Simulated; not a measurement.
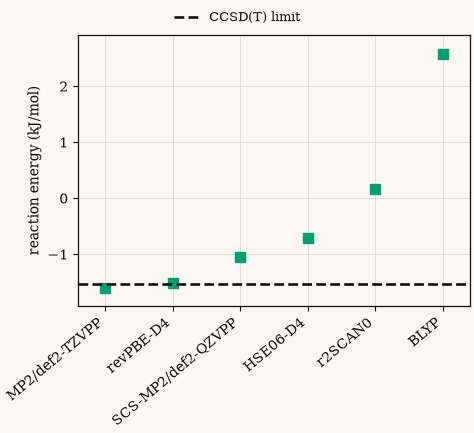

Electronic reaction energy of CH₇NSSi (NCS[SiH3]) + CH₆OSSi ([SiH3]OCS) → CH₈OSSi₂ ([SiH3]OCS[SiH3]) + CH₅NS (NCS) (SMILES in brackets) at several levels (functionals in def2-TZVPP unless a basis is named), isolated molecules at PBE0-D4 triple-zeta geometries, minima by their frequencies, no zero-point or thermal terms. The line is frozen-core CCSD(T) at the basis limit (MP2 extrapolated from triple and quadruple zeta, plus CCSD(T) less MP2 in a smaller set). No dispersion term is added to r2SCAN0 and BLYP. The distance of MP2/def2-TZVPP and SCS-MP2/def2-QZVPP to the limit includes basis error.

**Which level comes closest to the line (CCSD(T) limit), and which misses most?**

Closest revPBE-D4 (−1.5 kJ/mol), against −1.5 kJ/mol; farthest BLYP (2.6 kJ/mol).

**What do zero-point energy and temperature add?**

Zero-point change −0.2 kJ/mol; at 298.15 K and 1 bar the CCSD(T) limit plus thermal terms gives an enthalpy of reaction of −1.6 and a free energy of −0.7 kJ/mol (harmonic PBE0-D4 modes, ideal gas).

Known limits of this run: one conformer of each flexible molecule.
